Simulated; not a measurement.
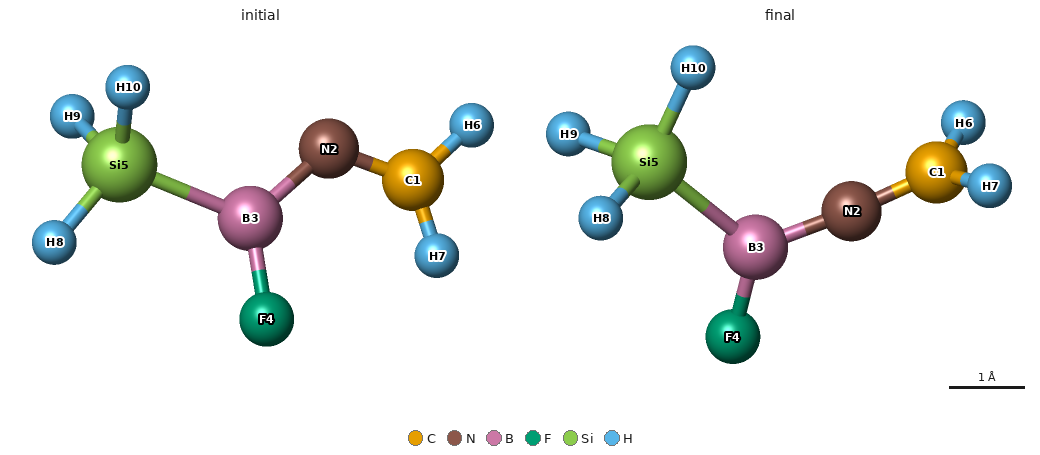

The structure of CH$_{5}$BFNSi (coarse preliminary run) before (left) and after (right) a relaxation, at one scale.

A ball-and-stick model, seen at a tilt.

The start comes from a force field.

The calculation used RKS PBE-D4/def2-SVP. Set-up: force threshold 0.03 eV/Å; at most 200 steps.

> Summarise the run.

The largest move after the best rigid fit is that of H7, 1.49 Å. Largest moves by element: H 1.49 Å, F 1.46 Å, N 0.84 Å, B 0.62 Å, C 0.33 Å, Si 0.14 Å. Among the contacts that change: N2–B3 1.498 → 1.377 Å, B3–Si5 1.959 → 2.039 Å, Si5–H8 1.453 → 1.509 Å, C1–H7 1.068 → 1.115 Å. Among the angles between lasting bonds that change: C1–N2–B3 120.2° → 175.3°, F4–B3–Si5 117.0° → 121.2°, N2–C1–H7 125.8° → 121.9°. Among other motions, groups turn about B3–Si5 by about 60°. Over 18 accepted moves (20 points after the start) the energy falls by 1.026 eV. Largest force component: 3.1 eV/Å at the start, 0.0087 eV/Å at the end. The line search rejected the trial steps at points 2, 19 of the run, counted from 0.

Cost: the run behind this (10 atoms in its input) took 22 s of wall time on 4 threads of Arm Neoverse V2. Launch command: `dft run in.yaml --threads 4 --pin off --events-out ev --progress --plain --max-ram 10444MiB`. The host was shared, and the program was a development build.
